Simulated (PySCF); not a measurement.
# C3H8N2Si: core binding energies at several levels of theory, part 2 of 4

PySCF 2.14.0. Atoms count from 0. Earlier steps stand in the parts before.

### Step 5. Core-electron binding energies: PBE0, X2C

Job settings and geometry (Å):

```
{"job": {"kind": "xps", "xc": "PBE0"}, "charge": 0, "multiplicity": 1}
C     -2.741519     0.220844     0.133991
N     -1.430225    -0.100169    -0.352462
C     -0.547003     0.811227    -0.405139
Si     1.199027     0.372987    -0.978083
C      2.291290     0.103148     0.557197
N      3.338136     0.753219     0.876036
H     -3.485457    -0.028842    -0.640067
H     -2.972933    -0.421564     0.999190
H     -2.865774     1.282289     0.427963
H     -0.779560     1.850425    -0.072009
H      1.807473     1.509345    -1.741208
H      1.149138    -0.861849    -1.811421
H      1.977449    -0.695151     1.259065
H      3.549677     1.470127     0.169603
```

With the program's defaults for keys left out, this is: delta-SCF UKS PBE0, pcX-2 on the ionised atom, pcseg-1 elsewhere, spin-free X2C.

The program printed:

```text
ground state, core basis on atom 0 (C), 159 functions
  cycle   1  E = -518.25532572  |g| = 3.42e-01
  cycle   2  E = -518.21521013  |g| = 5.48e-01
  cycle   3  E = -518.28470320  |g| = 9.34e-02
  cycle   4  E = -518.28655204  |g| = 3.21e-02
  cycle   5  E = -518.28679387  |g| = 6.41e-03
  cycle   6  E = -518.28679868  |g| = 4.71e-03
  cycle   7  E = -518.28680431  |g| = 6.35e-04
  cycle   8  E = -518.28680239  |g| = 1.21e-04
  E(ground) = -518.28654555 Eh
hole in C 1s of atom 0
  cycle   1  E = -507.03691696  |g| = 1.51e+00
  cycle   2  E = -505.54697625  |g| = 2.13e+00
  cycle   3  E = -507.38116542  |g| = 6.32e-01
  cycle   4  E = -507.51287037  |g| = 4.23e-01
  cycle   5  E = -507.58569052  |g| = 8.69e-02
  cycle   6  E = -507.58885626  |g| = 3.84e-02
  cycle   7  E = -507.58952163  |g| = 1.40e-02
  cycle   8  E = -507.58960114  |g| = 5.67e-03
  cycle   9  E = -507.58962070  |g| = 1.92e-03
  cycle  10  E = -507.58962471  |g| = 9.05e-04
  cycle  11  E = -507.58962592  |g| = 3.68e-04
  E(ion) = -507.58946573 Eh   <S^2> = 0.7643   hole on atom = 1.000   binding energy = 291.082 eV
ground state, core basis on atom 1 (N), 159 functions
  cycle   1  E = -518.29854511  |g| = 7.38e-02
  cycle   2  E = -518.29843631  |g| = 3.03e-02
  cycle   3  E = -518.29829532  |g| = 3.98e-02
  cycle   4  E = -518.29862086  |g| = 4.95e-03
  cycle   5  E = -518.29862675  |g| = 3.44e-04
  E(ground) = -518.29840546 Eh
hole in N 1s of atom 1
  cycle   1  E = -502.71823698  |g| = 1.87e+00
  cycle   2  E = -500.77938227  |g| = 2.42e+00
  cycle   3  E = -502.88355422  |g| = 9.88e-01
  cycle   4  E = -503.35840865  |g| = 4.24e-01
  cycle   5  E = -503.41789026  |g| = 2.04e-01
  cycle   6  E = -503.43501254  |g| = 7.49e-02
  cycle   7  E = -503.43778347  |g| = 1.09e-02
  cycle   8  E = -503.43787156  |g| = 5.43e-03
  cycle   9  E = -503.43789246  |g| = 2.47e-03
  cycle  10  E = -503.43790014  |g| = 8.88e-04
  cycle  11  E = -503.43790227  |g| = 6.09e-04
  cycle  12  E = -503.43790301  |g| = 2.17e-04
  E(ion) = -503.43766833 Eh   <S^2> = 0.7812   hole on atom = 1.000   binding energy = 404.381 eV
ground state, core basis on atom 2 (C), 159 functions
  cycle   1  E = -518.28861385  |g| = 6.52e-02
  cycle   2  E = -518.28794942  |g| = 6.31e-02
  cycle   3  E = -518.28856243  |g| = 3.55e-02
  cycle   4  E = -518.28884345  |g| = 2.75e-03
  cycle   5  E = -518.28884579  |g| = 5.81e-04
  cycle   6  E = -518.28884464  |g| = 2.27e-04
  E(ground) = -518.28871610 Eh
hole in C 1s of atom 2
  cycle   1  E = -507.02453474  |g| = 1.52e+00
  cycle   2  E = -504.76047008  |g| = 2.22e+00
  cycle   3  E = -504.72461234  |g| = 1.75e+00
  cycle   4  E = -507.48209600  |g| = 5.02e-01
  cycle   5  E = -507.53797488  |g| = 3.69e-01
  cycle   6  E = -507.59576127  |g| = 9.33e-02
  cycle   7  E = -507.59960264  |g| = 2.38e-02
  cycle   8  E = -507.59990620  |g| = 1.10e-02
  cycle   9  E = -507.60000524  |g| = 4.11e-03
  cycle  10  E = -507.60005673  |g| = 2.56e-03
  cycle  11  E = -507.60008276  |g| = 1.93e-03
  cycle  12  E = -507.60008724  |g| = 1.10e-03
  cycle  13  E = -507.60008960  |g| = 3.11e-04
  E(ion) = -507.59995980 Eh   <S^2> = 0.7910   hole on atom = 1.000   binding energy = 290.856 eV
ground state, core basis on atom 3 (Si), 170 functions
  cycle   1  E = -518.35268949  |g| = 2.08e-01
  cycle   2  E = -518.35270330  |g| = 3.07e-02
  cycle   3  E = -518.35258388  |g| = 3.49e-02
  cycle   4  E = -518.35283001  |g| = 1.06e-02
  cycle   5  E = -518.35285422  |g| = 1.45e-03
  cycle   6  E = -518.35285464  |g| = 1.70e-04
  E(ground) = -518.35271234 Eh
hole in Si 1s of atom 3
  cycle   1  E = -449.49023082  |g| = 4.39e+00
  cycle   2  E = -449.70165778  |g| = 2.01e+00
  cycle   3  E = -450.09871528  |g| = 9.60e-01
  cycle   4  E = -450.45388954  |g| = 5.12e-01
  cycle   5  E = -450.56685473  |g| = 1.20e-01
  cycle   6  E = -450.57388569  |g| = 2.40e-02
  cycle   7  E = -450.57417571  |g| = 6.64e-03
  cycle   8  E = -450.57420046  |g| = 1.70e-03
  cycle   9  E = -450.57420116  |g| = 9.07e-04
  cycle  10  E = -450.57420201  |g| = 2.57e-04
  E(ion) = -450.57411082 Eh   <S^2> = 0.7520   hole on atom = 1.000   binding energy = 1844.350 eV
hole in Si 2p of atom 3
  cycle   1  E = -514.09956371  |g| = 1.23e+00
  cycle   2  E = -514.00381165  |g| = 1.06e+00
  cycle   3  E = -514.32580961  |g| = 4.70e-01
  cycle   4  E = -514.42451496  |g| = 1.35e-01
  cycle   5  E = -514.43189463  |g| = 3.84e-02
  cycle   6  E = -514.43266180  |g| = 9.55e-03
  cycle   7  E = -514.43271150  |g| = 1.39e-03
  cycle   8  E = -514.43271304  |g| = 1.33e-03
  cycle   9  E = -514.43271449  |g| = 3.97e-04
  E(ion) = -514.43261532 Eh   <S^2> = 0.7532   hole on atom = 1.002   binding energy = 106.671 eV
  2p3/2 = 106.455 eV   2p1/2 = 107.071 eV
ground state, core basis on atom 4 (C), 159 functions
  cycle   1  E = -518.28942709  |g| = 6.03e-02
  cycle   2  E = -518.28929704  |g| = 3.23e-02
  cycle   3  E = -518.28924325  |g| = 3.64e-02
  cycle   4  E = -518.28954363  |g| = 4.23e-03
  cycle   5  E = -518.28954637  |g| = 6.51e-04
  cycle   6  E = -518.28954860  |g| = 2.18e-04
  E(ground) = -518.28934672 Eh
hole in C 1s of atom 4
  cycle   1  E = -507.02562882  |g| = 1.51e+00
  cycle   2  E = -504.80006673  |g| = 2.21e+00
  cycle   3  E = -505.15591312  |g| = 1.79e+00
  cycle   4  E = -507.48920995  |g| = 4.62e-01
  cycle   5  E = -507.52142617  |g| = 3.90e-01
  cycle   6  E = -507.58919414  |g| = 7.55e-02
  cycle   7  E = -507.59145500  |g| = 2.97e-02
  cycle   8  E = -507.59190821  |g| = 1.11e-02
  cycle   9  E = -507.59202079  |g| = 5.10e-03
  cycle  10  E = -507.59209915  |g| = 3.38e-03
  cycle  11  E = -507.59215730  |g| = 2.21e-03
  cycle  12  E = -507.59217409  |g| = 1.12e-03
  cycle  13  E = -507.59217723  |g| = 3.57e-04
  E(ion) = -507.59191824 Eh   <S^2> = 0.8021   hole on atom = 1.000   binding energy = 291.092 eV
ground state, core basis on atom 5 (N), 159 functions
  cycle   1  E = -518.29830131  |g| = 7.58e-02
  cycle   2  E = -518.29788048  |g| = 5.13e-02
  cycle   3  E = -518.29795397  |g| = 4.82e-02
  cycle   4  E = -518.29846303  |g| = 2.94e-03
  cycle   5  E = -518.29846661  |g| = 5.01e-04
  cycle   6  E = -518.29846362  |g| = 2.54e-04
  E(ground) = -518.29820507 Eh
hole in N 1s of atom 5
  cycle   1  E = -502.73166991  |g| = 1.86e+00
  cycle   2  E = -500.88637850  |g| = 2.32e+00
  cycle   3  E = -502.77164901  |g| = 1.09e+00
  cycle   4  E = -503.39030747  |g| = 3.46e-01
  cycle   5  E = -503.42097457  |g| = 2.11e-01
  cycle   6  E = -503.43951801  |g| = 7.66e-02
  cycle   7  E = -503.44217853  |g| = 1.19e-02
  cycle   8  E = -503.44227858  |g| = 3.88e-03
  cycle   9  E = -503.44229027  |g| = 2.35e-03
  cycle  10  E = -503.44229457  |g| = 8.05e-04
  cycle  11  E = -503.44229608  |g| = 5.30e-04
  cycle  12  E = -503.44229676  |g| = 2.05e-04
  E(ion) = -503.44195639 Eh   <S^2> = 0.7727   hole on atom = 1.000   binding energy = 404.259 eV
```

Run time: 55 s. Hardware: 1 thread of Arm Neoverse V2, shared host; peak memory 0.65 GiB.

Binding energies by hole, beside the orbital energy of the ground state; the difference holds orbital relaxation and, for a density functional, its self-interaction error:

```
       hole  stands for                 environment  ΔSCF (eV; 2p as the shell's mean)  −ε (eV)   ⟨S²⟩
  C1s on C0          C0     carbon bonded to N, 3 H                             291.08    279.1  0.764
  N1s on N1          N1      nitrogen bonded to 2 C                             404.38    392.1  0.781
  C1s on C2          C2   carbon bonded to N, Si, H                             290.86    279.5  0.791
Si1s on Si3         Si3  silicon bonded to 2 C, 2 H                            1844.35   1806.8  0.752
Si2p on Si3         Si3  silicon bonded to 2 C, 2 H                             106.66     99.7  0.753
  C1s on C4          C4   carbon bonded to N, Si, H                             291.09    279.5  0.802
  N1s on N5          N5     nitrogen bonded to C, H                             404.26    391.7  0.773
```

With the spin-orbit splitting: Si3 2p3/2 106.46, 2p1/2 107.07 eV. The table gives each 2p level as the mean over the whole 2p shell (two parts 2p3/2, one part 2p1/2), which differs a little from the single hole in the log.

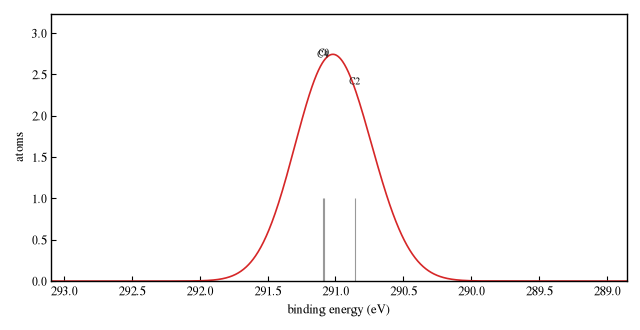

The C1s photoelectron lines, weighted by the number of atoms. Lines are broadened to a width of 0.60 eV (Gaussian).

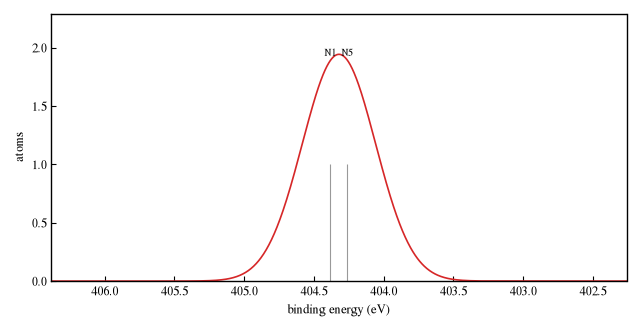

The N1s photoelectron lines, weighted by the number of atoms. Lines are broadened to a width of 0.60 eV (Gaussian).

### Step 6. Core holes by ΔSCF: PBE, X2C

Same as in step 5 but for these lines:

```diff
@@ -1,2 +1,2 @@
-{"job": {"kind": "xps", "xc": "PBE0"}, "charge": 0, "multiplicity": 1}
+{"job": {"kind": "xps", "xc": "PBE"}, "charge": 0, "multiplicity": 1}
 C     -2.741519     0.220844     0.133991
```

Method: delta-SCF UKS PBE, pcX-2 on the ionised atom, pcseg-1 elsewhere, spin-free X2C.

The program printed:

```text
ground state, core basis on atom 0 (C), 159 functions
  cycle   1  E = -518.19759728  |g| = 4.39e-01
  cycle   2  E = -518.07498772  |g| = 8.23e-01
  cycle   3  E = -518.23464744  |g| = 2.58e-01
  cycle   4  E = -518.25038500  |g| = 5.03e-02
  cycle   5  E = -518.25099262  |g| = 1.30e-02
  cycle   6  E = -518.25100755  |g| = 1.15e-02
  cycle   7  E = -518.25104014  |g| = 1.45e-03
  cycle   8  E = -518.25103907  |g| = 4.16e-04
  E(ground) = -518.25066639 Eh
hole in C 1s of atom 0
  cycle   1  E = -507.01415973  |g| = 1.52e+00
  cycle   2  E = -503.41135142  |g| = 2.75e+00
  cycle   3  E = -504.43815758  |g| = 1.82e+00
  cycle   4  E = -506.70891430  |g| = 1.16e+00
  cycle   5  E = -507.48863272  |g| = 3.71e-01
  cycle   6  E = -507.26110505  |g| = 7.31e-01
  cycle   7  E = -507.55228012  |g| = 1.85e-01
  cycle   8  E = -507.56608181  |g| = 8.90e-02
  cycle   9  E = -507.56962669  |g| = 2.56e-02
  cycle  10  E = -507.56996471  |g| = 4.76e-03
  cycle  11  E = -507.56997747  |g| = 6.79e-04
  cycle  12  E = -507.56997755  |g| = 2.04e-04
  E(ion) = -507.56973319 Eh   <S^2> = 0.7616   hole on atom = 1.000   binding energy = 290.643 eV
ground state, core basis on atom 1 (N), 159 functions
  cycle   1  E = -518.26227992  |g| = 9.22e-02
  cycle   2  E = -518.26160114  |g| = 6.03e-02
  cycle   3  E = -518.26031688  |g| = 9.65e-02
  cycle   4  E = -518.26236208  |g| = 1.18e-02
  cycle   5  E = -518.26239906  |g| = 1.23e-03
  cycle   6  E = -518.26239853  |g| = 1.04e-03
  cycle   7  E = -518.26239901  |g| = 1.74e-04
  E(ground) = -518.26208524 Eh
hole in N 1s of atom 1
  cycle   1  E = -502.69688550  |g| = 1.88e+00
  cycle   2  E = -499.96011800  |g| = 2.80e+00
  cycle   3  E = -502.12638122  |g| = 1.43e+00
  cycle   4  E = -502.66714048  |g| = 1.05e+00
  cycle   5  E = -503.31258749  |g| = 4.07e-01
  cycle   6  E = -503.37025767  |g| = 2.91e-01
  cycle   7  E = -503.40320241  |g| = 1.47e-01
  cycle   8  E = -503.41982988  |g| = 3.08e-02
  cycle   9  E = -503.42045372  |g| = 1.08e-02
  cycle  10  E = -503.42050998  |g| = 6.42e-03
  cycle  11  E = -503.42053877  |g| = 1.67e-03
  cycle  12  E = -503.42054007  |g| = 7.30e-04
  cycle  13  E = -503.42054136  |g| = 2.00e-04
  E(ion) = -503.42019798 Eh   <S^2> = 0.7858   hole on atom = 1.000   binding energy = 403.868 eV
ground state, core basis on atom 2 (C), 159 functions
  cycle   1  E = -518.25221008  |g| = 7.98e-02
  cycle   2  E = -518.24980202  |g| = 1.07e-01
  cycle   3  E = -518.25145770  |g| = 6.71e-02
  cycle   4  E = -518.25249773  |g| = 1.02e-02
  cycle   5  E = -518.25252477  |g| = 1.67e-03
  cycle   6  E = -518.25252462  |g| = 1.05e-03
  cycle   7  E = -518.25252514  |g| = 1.64e-04
  E(ground) = -518.25233044 Eh
hole in C 1s of atom 2
  cycle   1  E = -507.00423827  |g| = 1.53e+00
  cycle   2  E = -503.88164155  |g| = 2.62e+00
  cycle   3  E = -504.31838434  |g| = 1.86e+00
  cycle   4  E = -506.84443427  |g| = 1.02e+00
  cycle   5  E = -507.52938272  |g| = 3.03e-01
  cycle   6  E = -507.53121517  |g| = 3.24e-01
  cycle   7  E = -507.57935836  |g| = 8.62e-02
  cycle   8  E = -507.58248841  |g| = 5.48e-02
  cycle   9  E = -507.58400355  |g| = 1.88e-02
  cycle  10  E = -507.58421986  |g| = 8.96e-03
  cycle  11  E = -507.58428673  |g| = 1.23e-03
  cycle  12  E = -507.58428791  |g| = 3.97e-04
  E(ion) = -507.58409168 Eh   <S^2> = 0.7710   hole on atom = 1.000   binding energy = 290.298 eV
ground state, core basis on atom 3 (Si), 170 functions
  cycle   1  E = -518.31737192  |g| = 2.67e-01
  cycle   2  E = -518.31720506  |g| = 5.02e-02
  cycle   3  E = -518.31589365  |g| = 8.56e-02
  cycle   4  E = -518.31739769  |g| = 3.02e-02
  cycle   5  E = -518.31759421  |g| = 4.29e-03
  cycle   6  E = -518.31759869  |g| = 8.25e-04
  cycle   7  E = -518.31759964  |g| = 3.36e-04
  E(ground) = -518.31739885 Eh
hole in Si 1s of atom 3
  cycle   1  E = -449.49018634  |g| = 4.42e+00
  cycle   2  E = -448.27806583  |g| = 2.81e+00
  cycle   3  E = -448.47719217  |g| = 1.92e+00
  cycle   4  E = -450.26017400  |g| = 8.30e-01
  cycle   5  E = -450.49132889  |g| = 4.22e-01
  cycle   6  E = -450.57742882  |g| = 1.13e-01
  cycle   7  E = -450.58152491  |g| = 7.25e-02
  cycle   8  E = -450.58365944  |g| = 2.89e-02
  cycle   9  E = -450.58409111  |g| = 2.65e-03
  cycle  10  E = -450.58409470  |g| = 1.05e-03
  cycle  11  E = -450.58409573  |g| = 3.04e-04
  E(ion) = -450.58397185 Eh   <S^2> = 0.7515   hole on atom = 1.000   binding energy = 1843.120 eV
hole in Si 2p of atom 3
  cycle   1  E = -514.07544179  |g| = 1.23e+00
  cycle   2  E = -513.13384918  |g| = 1.71e+00
  cycle   3  E = -513.96998022  |g| = 9.37e-01
  cycle   4  E = -514.37189337  |g| = 2.91e-01
  cycle   5  E = -514.40232864  |g| = 1.32e-01
  cycle   6  E = -514.41058068  |g| = 5.74e-02
  cycle   7  E = -514.41197888  |g| = 2.70e-02
  cycle   8  E = -514.41233366  |g| = 3.61e-03
  cycle   9  E = -514.41233846  |g| = 1.37e-03
  cycle  10  E = -514.41233950  |g| = 4.12e-04
  E(ion) = -514.41220596 Eh   <S^2> = 0.7520   hole on atom = 1.002   binding energy = 106.266 eV
  2p3/2 = 106.046 eV   2p1/2 = 106.669 eV
ground state, core basis on atom 4 (C), 159 functions
  cycle   1  E = -518.25309240  |g| = 7.57e-02
  cycle   2  E = -518.25227394  |g| = 6.39e-02
  cycle   3  E = -518.25184578  |g| = 7.83e-02
  cycle   4  E = -518.25325521  |g| = 1.22e-02
  cycle   5  E = -518.25329488  |g| = 2.62e-03
  cycle   6  E = -518.25329773  |g| = 9.64e-04
  cycle   7  E = -518.25329693  |g| = 2.72e-04
  E(ground) = -518.25301007 Eh
hole in C 1s of atom 4
  cycle   1  E = -507.00339692  |g| = 1.52e+00
  cycle   2  E = -503.94241518  |g| = 2.60e+00
  cycle   3  E = -504.31010085  |g| = 1.85e+00
  cycle   4  E = -506.52309057  |g| = 1.13e+00
  cycle   5  E = -507.51953326  |g| = 2.86e-01
  cycle   6  E = -507.55557028  |g| = 1.64e-01
  cycle   7  E = -507.56443416  |g| = 1.23e-01
  cycle   8  E = -507.57268074  |g| = 6.40e-02
  cycle   9  E = -507.56484006  |g| = 1.15e-01
  cycle  10  E = -507.57486176  |g| = 2.14e-02
  cycle  11  E = -507.57503120  |g| = 1.55e-02
  cycle  12  E = -507.57521388  |g| = 4.43e-03
  cycle  13  E = -507.57523017  |g| = 1.41e-03
  cycle  14  E = -507.57523165  |g| = 2.91e-04
  E(ion) = -507.57488894 Eh   <S^2> = 0.8201   hole on atom = 1.000   binding energy = 290.566 eV
ground state, core basis on atom 5 (N), 159 functions
  cycle   1  E = -518.26241435  |g| = 9.47e-02
  cycle   2  E = -518.26045792  |g| = 9.77e-02
  cycle   3  E = -518.26056326  |g| = 9.55e-02
  cycle   4  E = -518.26265409  |g| = 7.14e-03
  cycle   5  E = -518.26266678  |g| = 1.95e-03
  cycle   6  E = -518.26266815  |g| = 1.06e-03
  cycle   7  E = -518.26266729  |g| = 1.82e-04
  E(ground) = -518.26229802 Eh
hole in N 1s of atom 5
  cycle   1  E = -502.70877233  |g| = 1.87e+00
  cycle   2  E = -496.78427997  |g| = 3.20e+00
  cycle   3  E = -500.23007871  |g| = 1.87e+00
  cycle   4  E = -502.39717284  |g| = 1.15e+00
  cycle   5  E = -503.25784483  |g| = 5.42e-01
  cycle   6  E = -503.32164243  |g| = 4.42e-01
  cycle   7  E = -503.40600149  |g| = 1.83e-01
  cycle   8  E = -503.41992433  |g| = 6.99e-02
  cycle   9  E = -503.42019687  |g| = 5.86e-02
  cycle  10  E = -503.42335352  |g| = 5.80e-03
  cycle  11  E = -503.42336285  |g| = 5.36e-03
  cycle  12  E = -503.42337853  |g| = 4.13e-03
  cycle  13  E = -503.42339576  |g| = 1.25e-03
  cycle  14  E = -503.42339728  |g| = 3.66e-04
  E(ion) = -503.42293332 Eh   <S^2> = 0.8037   hole on atom = 1.000   binding energy = 403.800 eV
```

It took 27 s on 1 thread of Arm Neoverse V2, shared host; peak memory 0.62 GiB.

The holes in one table. −ε is the ground-state orbital energy:

```
       hole  stands for                 environment  ΔSCF (eV; 2p as the shell's mean)  −ε (eV)   ⟨S²⟩
  C1s on C0          C0     carbon bonded to N, 3 H                             290.64    269.9  0.762
  N1s on N1          N1      nitrogen bonded to 2 C                             403.87    381.1  0.786
  C1s on C2          C2   carbon bonded to N, Si, H                             290.30    270.2  0.771
Si1s on Si3         Si3  silicon bonded to 2 C, 2 H                            1843.12   1783.6  0.752
Si2p on Si3         Si3  silicon bonded to 2 C, 2 H                             106.25     94.2  0.752
  C1s on C4          C4   carbon bonded to N, Si, H                             290.57    270.2  0.820
  N1s on N5          N5     nitrogen bonded to C, H                             403.80    380.8  0.804
```

With the spin-orbit splitting: Si3 2p3/2 106.05, 2p1/2 106.67 eV. The table gives each 2p level as the mean over the whole 2p shell (two parts 2p3/2, one part 2p1/2), which differs a little from the single hole in the log.

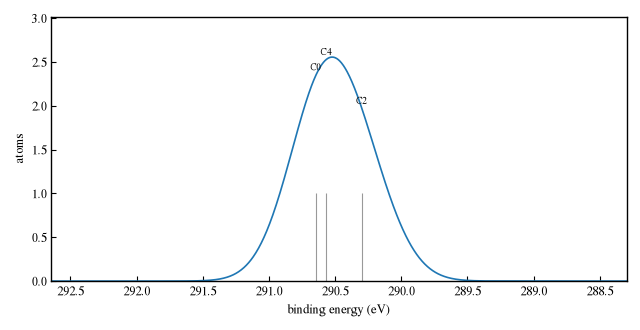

The C1s photoelectron lines, weighted by the number of atoms. Lines are broadened to a width of 0.60 eV (Gaussian).

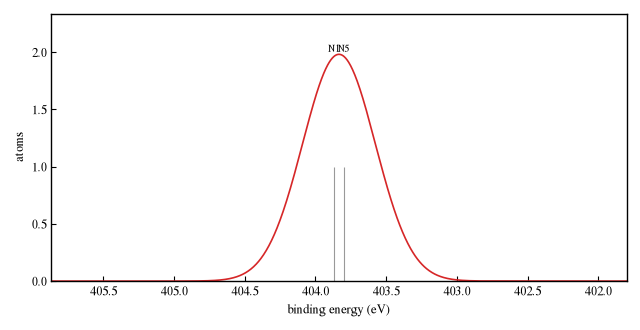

The N1s photoelectron lines, weighted by the number of atoms. Lines are broadened to a width of 0.60 eV (Gaussian).

(Part 2 of 4 ends here.)
